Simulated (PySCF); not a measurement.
**Geometry relaxation of CH2BF3O4Si**

The run: geometry relaxation of CH2BF3O4Si, multiplicity 3. Method and program: PBE0-D3(BJ)/def2-SVP geometry optimisation, gas phase (PySCF 2.14.0).

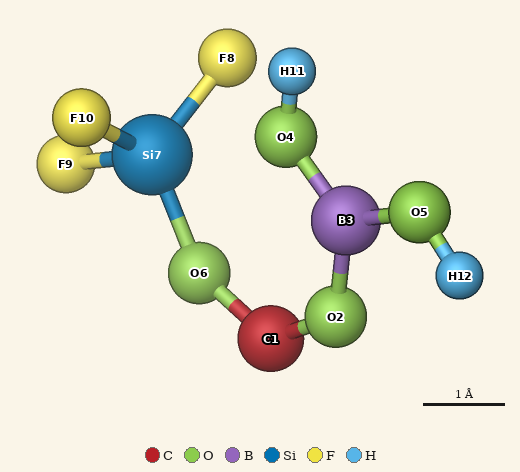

*The input geometry (ball-and-stick view, seen at a tilt; atoms are numbered from 1 in the order of the input).*

Bond lengths as drawn: B–O 1.33 to 1.37 Å, C–O 1.30 to 1.35 Å, F–Si 1.59 Å, H–O 0.93 to 0.96 Å and O–Si 1.59 Å.

## Key numbers

| quantity | value |
| --- | --- |
| outcome | converged |
| total energy | −952.939217 hartree |
| ⟨S²⟩ | 2.004 |
| dipole moment | 3.11 D |
| point group | C1 |
| hardware | 1 CPU thread, shared host |
| wall time | 18 min |
| peak memory | 0.8 GiB |

## Input file
```
{"job": {"xc": "PBE0", "basis": "def2-SVP", "d3": "d3bj", "grid": 2, "kind": "geom", "shake": 0.01}, "charge": 0, "multiplicity": 3}
C     -0.225878    -1.848302     0.454539
O      1.012192    -1.461614     0.360269
B      1.459693    -0.203761     0.047132
O      0.616200     0.793300    -0.189322
O      2.809753     0.016799    -0.010938
O     -1.342780    -1.114284     0.270280
Si    -1.869275     0.342053    -0.091176
F     -1.619991     0.909471    -1.558550
F     -3.442734     0.095666    -0.018700
F     -1.654280     1.519737     0.953386
H      0.920189     1.654293    -0.390129
H      3.375402    -0.730944     0.190208
```

The first line tells a small driver script what to run in PySCF; the rest is the geometry in Å.

Launch command:
```bash
OMP_NUM_THREADS=1 python <driver script> task.json out
```

## What the program printed
```
step   0  E = -952.92566698  max force = 0.048690
step   1  E = -952.93202135  max force = 0.020043
step   2  E = -952.93187706  max force = 0.007888
step   3  E = -952.93280075  max force = 0.004140
step   4  E = -952.93224732  max force = 0.003879
step   5  E = -952.93281973  max force = 0.002910
step   6  E = -952.93299512  max force = 0.001507
step   7  E = -952.93289470  max force = 0.003171
step   8  E = -952.93299169  max force = 0.001520
step   9  E = -952.93302039  max force = 0.000920
step  10  E = -952.93305108  max force = 0.001077
step  11  E = -952.93307789  max force = 0.001351
step  12  E = -952.93311868  max force = 0.001778
step  13  E = -952.93308348  max force = 0.002025
step  14  E = -952.93315629  max force = 0.001942
step  15  E = -952.93313090  max force = 0.002464
step  16  E = -952.93319291  max force = 0.002205
step  17  E = -952.93323957  max force = 0.002400
step  18  E = -952.93329044  max force = 0.002587
step  19  E = -952.93338131  max force = 0.002950
step  20  E = -952.93336909  max force = 0.003495
step  21  E = -952.93346812  max force = 0.003410
step  22  E = -952.93350659  max force = 0.003653
step  23  E = -952.93362039  max force = 0.003596
step  24  E = -952.93375588  max force = 0.003915
step  25  E = -952.93401877  max force = 0.004281
step  26  E = -952.93441819  max force = 0.004745
step  27  E = -952.93497640  max force = 0.005211
step  28  E = -952.93562302  max force = 0.005347
step  29  E = -952.93593527  max force = 0.006637
step  30  E = -952.93614481  max force = 0.007076
step  31  E = -952.93694804  max force = 0.005365
step  32  E = -952.93735498  max force = 0.004603
step  33  E = -952.93795321  max force = 0.001751
step  34  E = -952.93821197  max force = 0.002317
step  35  E = -952.93842322  max force = 0.002259
step  36  E = -952.93867479  max force = 0.001764
step  37  E = -952.93897690  max force = 0.001057
step  38  E = -952.93906049  max force = 0.001367
step  39  E = -952.93914146  max force = 0.001196
step  40  E = -952.93908066  max force = 0.001646
step  41  E = -952.93919984  max force = 0.000811
step  42  E = -952.93920958  max force = 0.000714
step  43  E = -952.93921531  max force = 0.000512
step  44  E = -952.93921657  max force = 0.000367
optimisation converged
```

## Trajectory as extended XYZ (Å, eV, eV/Å), 9 of the 45 frames kept, from step=0 to step=44
```
12
Properties=species:S:1:pos:R:3:forces:R:3 step=0 energy=-25930.42817
C    -0.2259   -1.8483    0.4545   -1.9495  -0.3844   0.0915
O     1.0122   -1.4616    0.3603    0.8746   0.5580  -0.1558
B     1.4597   -0.2038    0.0471    2.5037  -0.6002   0.1819
O     0.6162    0.7933   -0.1893   -2.0692  -0.8611   0.2054
O     2.8098    0.0168   -0.0109   -0.5487   0.2283  -0.0514
O    -1.3428   -1.1143    0.2703    1.6467  -1.4938   0.3573
Si   -1.8693    0.3421   -0.0912   -1.1010   1.3159  -0.3562
F    -1.6200    0.9095   -1.5586    0.1397  -0.0812  -0.2426
F    -3.4427    0.0957   -0.0187   -0.4173   0.0059  -0.1076
F    -1.6543    1.5197    0.9534    0.3119   0.1887   0.3635
H     0.9202    1.6543   -0.3901    0.7164   1.3220  -0.3190
H     3.3754   -0.7309    0.1902   -0.1074  -0.1980   0.0330
12
Properties=species:S:1:pos:R:3:forces:R:3 step=6 energy=-25930.62758
C    -0.4222   -1.8642    0.4594   -0.0198   0.0231   0.0439
O     0.8512   -1.4942    0.3185    0.0385  -0.0374  -0.0053
B     1.3127   -0.2355    0.0240   -0.0265  -0.0102  -0.0775
O     0.3891    0.7553   -0.1348    0.0529   0.0467   0.0281
O     2.6359    0.0006   -0.1233   -0.0295   0.0111   0.0493
O    -1.4995   -1.1130    0.2908   -0.0229  -0.0387  -0.0328
Si   -2.1490    0.3400   -0.0504    0.0266  -0.0593   0.0179
F    -1.8760    0.8786   -1.5263    0.0067   0.0359  -0.0056
F    -3.7215    0.0641    0.0047   -0.0078  -0.0119   0.0023
F    -1.8908    1.4727    1.0408   -0.0022   0.0344  -0.0053
H     0.7636    1.6173   -0.3436   -0.0139   0.0108  -0.0095
H     3.1751   -0.7840    0.0186   -0.0022  -0.0047  -0.0056
12
Properties=species:S:1:pos:R:3:forces:R:3 step=11 energy=-25930.62983
C    -0.4115   -1.8610    0.4801   -0.0092   0.0265   0.0695
O     0.8593   -1.4891    0.3202    0.0100  -0.0263  -0.0544
B     1.3130   -0.2268    0.0256    0.0059  -0.0063   0.0346
O     0.3874    0.7654   -0.1021   -0.0036   0.0425   0.0066
O     2.6343    0.0125   -0.1289   -0.0146   0.0049   0.0011
O    -1.4943   -1.1214    0.2940    0.0056  -0.0365  -0.0574
Si   -2.1485    0.3267   -0.0580    0.0035   0.0083   0.0205
F    -1.8525    0.8777   -1.5256   -0.0091  -0.0034  -0.0108
F    -3.7182    0.0300   -0.0316    0.0034  -0.0029  -0.0057
F    -1.9241    1.4694    1.0312    0.0038  -0.0102   0.0014
H     0.7506    1.6306   -0.3170    0.0023   0.0017  -0.0045
H     3.1730   -0.7762   -0.0093    0.0020   0.0018  -0.0009
12
Properties=species:S:1:pos:R:3:forces:R:3 step=16 energy=-25930.63296
C    -0.3969   -1.8532    0.5121    0.0056   0.0369   0.1134
O     0.8695   -1.4790    0.3244    0.0145  -0.0374  -0.0859
B     1.3145   -0.2108    0.0406   -0.0191  -0.0036   0.0352
O     0.3845    0.7827   -0.0380   -0.0002   0.0401  -0.0057
O     2.6298    0.0316   -0.1540   -0.0146   0.0031   0.0000
O    -1.4868   -1.1311    0.3018    0.0005  -0.0340  -0.0882
Si   -2.1499    0.3076   -0.0727   -0.0017  -0.0031   0.0357
F    -1.8271    0.8460   -1.5396    0.0175  -0.0022   0.0032
F    -3.7159   -0.0081   -0.0783   -0.0023  -0.0040  -0.0046
F    -1.9644    1.4621    1.0111   -0.0008  -0.0032  -0.0017
H     0.7403    1.6500   -0.2571   -0.0008   0.0032  -0.0028
H     3.1713   -0.7601   -0.0717    0.0012   0.0042   0.0014
12
Properties=species:S:1:pos:R:3:forces:R:3 step=22 energy=-25930.64150
C    -0.3751   -1.8357    0.5891    0.0295   0.0665   0.1879
O     0.8814   -1.4649    0.3361   -0.0285  -0.0286  -0.1383
B     1.3069   -0.1898    0.0506    0.0175   0.0458   0.0339
O     0.3819    0.8124    0.0513   -0.0268  -0.0483   0.0722
O     2.6065    0.0527   -0.2272    0.0236   0.0010  -0.0064
O    -1.4767   -1.1464    0.3344   -0.0055  -0.0386  -0.1192
Si   -2.1441    0.2803   -0.0783   -0.0310   0.0253   0.0107
F    -1.7439    0.8056   -1.5313   -0.0185   0.0046  -0.0147
F    -3.7017   -0.0633   -0.1688   -0.0042  -0.0048   0.0008
F    -2.0462    1.4496    1.0016    0.0472  -0.0153  -0.0101
H     0.7303    1.6792   -0.1821   -0.0035  -0.0115  -0.0134
H     3.1492   -0.7419   -0.1969    0.0001   0.0041  -0.0034
12
Properties=species:S:1:pos:R:3:forces:R:3 step=28 energy=-25930.69909
C    -0.3538   -1.7325    0.8377    0.1106   0.1798   0.2750
O     0.8625   -1.4591    0.3518   -0.1752  -0.0019  -0.1677
B     1.2777   -0.1701    0.0804    0.0822   0.0747   0.0471
O     0.4331    0.8599    0.3671   -0.0219  -0.1777   0.1350
O     2.4869    0.0449   -0.4781    0.0780   0.0003  -0.0268
O    -1.4893   -1.1568    0.4577   -0.0241  -0.1074  -0.1280
Si   -2.1122    0.2432   -0.0974   -0.0343   0.1158  -0.0630
F    -1.4566    0.6935   -1.4828   -0.0885   0.0071  -0.0910
F    -3.6327   -0.1204   -0.4194    0.0324  -0.0113  -0.0068
F    -2.1860    1.4804    0.9046    0.0649  -0.0493   0.0379
H     0.7632    1.7235    0.0971   -0.0131  -0.0299  -0.0144
H     2.9758   -0.7687   -0.6401   -0.0109  -0.0001   0.0027
12
Properties=species:S:1:pos:R:3:forces:R:3 step=33 energy=-25930.76250
C    -0.2736   -1.4549    0.9959   -0.0781   0.0069   0.0279
O     0.8234   -1.3741    0.2365    0.0738   0.0569   0.0227
B     1.3550   -0.1140   -0.0267    0.0236  -0.0505   0.0148
O     0.6403    0.9627    0.3781   -0.0739   0.0439  -0.0264
O     2.5286   -0.0069   -0.6844    0.0065  -0.0093  -0.0345
O    -1.5075   -1.2048    0.5375    0.0147   0.0054  -0.0603
Si   -2.2463    0.1545   -0.0070   -0.0378  -0.0241   0.0701
F    -1.6379    0.6490   -1.3960    0.0440   0.0375   0.0262
F    -3.7519   -0.2776   -0.2850   -0.0640  -0.0150  -0.0262
F    -2.2847    1.3614    1.0295    0.0900  -0.0162  -0.0226
H     1.0143    1.8067    0.1048    0.0044  -0.0427   0.0089
H     2.9089   -0.8641   -0.9045   -0.0033   0.0074  -0.0005
12
Properties=species:S:1:pos:R:3:forces:R:3 step=38 energy=-25930.79263
C    -0.3629   -1.4666    0.9380    0.0092   0.0015   0.0441
O     0.8870   -1.4160    0.4611   -0.0554  -0.0049  -0.0448
B     1.3613   -0.2009   -0.0086    0.0141   0.0310   0.0132
O     0.5454    0.8785    0.1143    0.0023   0.0050  -0.0324
O     2.5763   -0.1249   -0.5928    0.0024  -0.0021   0.0033
O    -1.4385   -1.1634    0.1984    0.0176  -0.0043  -0.0233
Si   -2.2243    0.2729    0.0164   -0.0171  -0.0250  -0.0703
F    -1.8237    1.0417   -1.3240    0.0084  -0.0240   0.0628
F    -3.7611   -0.1175   -0.1555   -0.0027   0.0172   0.0185
F    -2.1020    1.2380    1.2731    0.0199   0.0008   0.0085
H     0.8871    1.6726   -0.3090   -0.0003   0.0038   0.0115
H     3.0241   -0.9765   -0.6327    0.0017   0.0010   0.0089
12
Properties=species:S:1:pos:R:3:forces:R:3 step=44 energy=-25930.79688
C    -0.3669   -1.4809    0.8775    0.0012  -0.0043  -0.0031
O     0.8761   -1.4226    0.3866    0.0078  -0.0188  -0.0032
B     1.3614   -0.2055   -0.0663   -0.0043   0.0006  -0.0018
O     0.5232    0.8609   -0.0050    0.0066   0.0152  -0.0046
O     2.6097   -0.1191   -0.5738   -0.0094   0.0064   0.0084
O    -1.4512   -1.1707    0.1522    0.0060  -0.0022   0.0055
Si   -2.2353    0.2765    0.0666   -0.0043   0.0038  -0.0189
F    -1.9504    1.0559   -1.2949    0.0032  -0.0153   0.0163
F    -3.7886   -0.0838    0.0446    0.0043   0.0052   0.0094
F    -1.9719    1.2178    1.3205   -0.0133   0.0017   0.0090
H     0.8862    1.6705   -0.3769    0.0015   0.0081  -0.0124
H     3.0764   -0.9611   -0.5527    0.0005  -0.0004  -0.0047
```

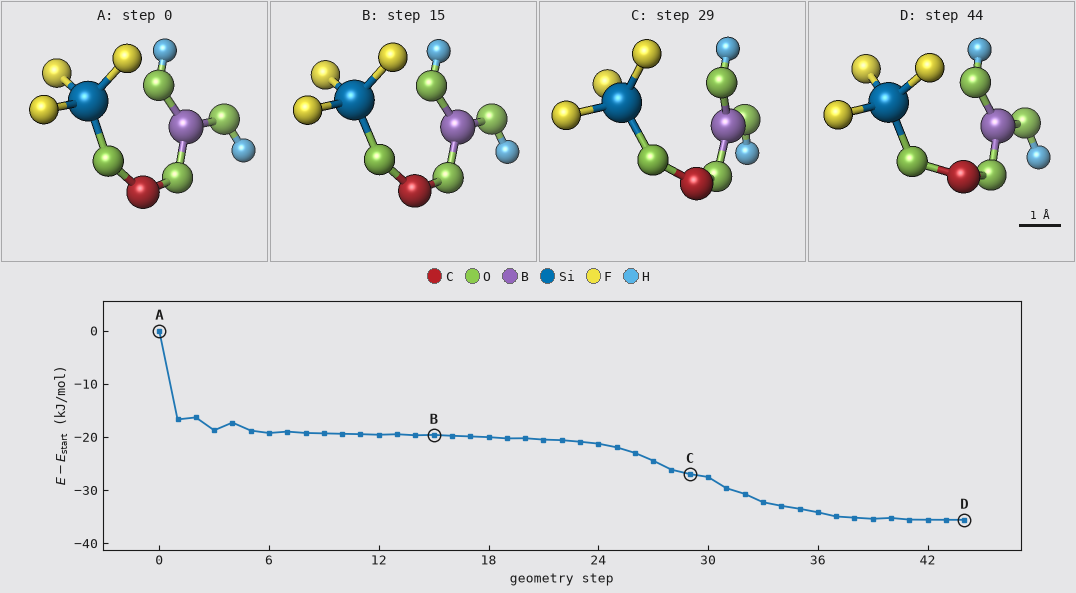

*Frames of the relaxation (ball-and-stick view, seen at a tilt) above the curves, on which the letters mark them (steps are counted from 0).*

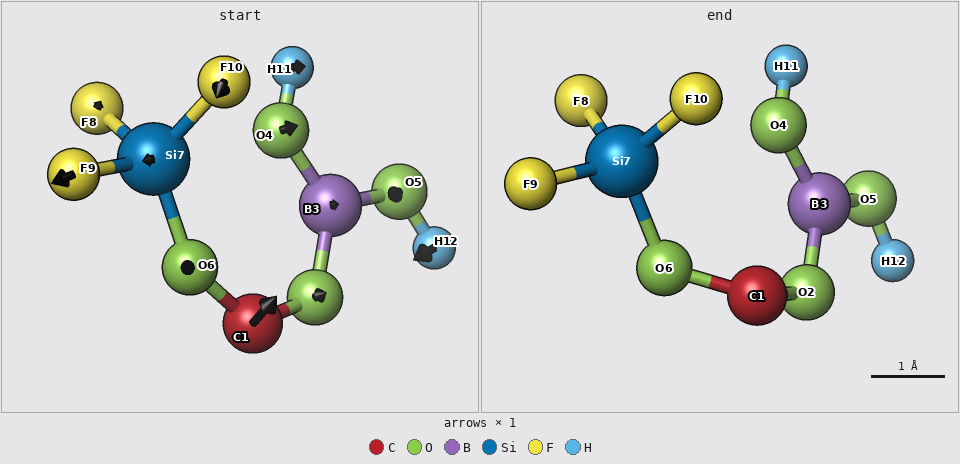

*Before (left) and after (right) the relaxation, at one scale (ball-and-stick view, seen at a tilt). The black arrows give the displacements, at true length.*

Over 44 geometry steps the energy falls by 35.6 kJ/mol. The largest force component goes from 2.5 to 0.019 eV/Å. The largest move after the best rigid fit is that of C1, 0.64 Å. Largest moves by element: C 0.64 Å, H 0.41 Å, F 0.37 Å, O 0.29 Å, Si 0.18 Å, B 0.13 Å. Among the contacts that change: O6–Si7 1.590 → 1.648 Å, C1–O2 1.300 → 1.338 Å, B3–O4 1.327 → 1.358 Å, O4–H11 0.935 → 0.962 Å. Among the angles that change: C1–O6–Si7 143.5° → 128.0°, C1–O2–B3 126.9° → 118.9°, B3–O4–H11 121.6° → 114.2°. (Atoms are counted from 1 in the order of the input.)

Hardware used: one thread of Arm Neoverse V1. The machine was shared with other jobs.
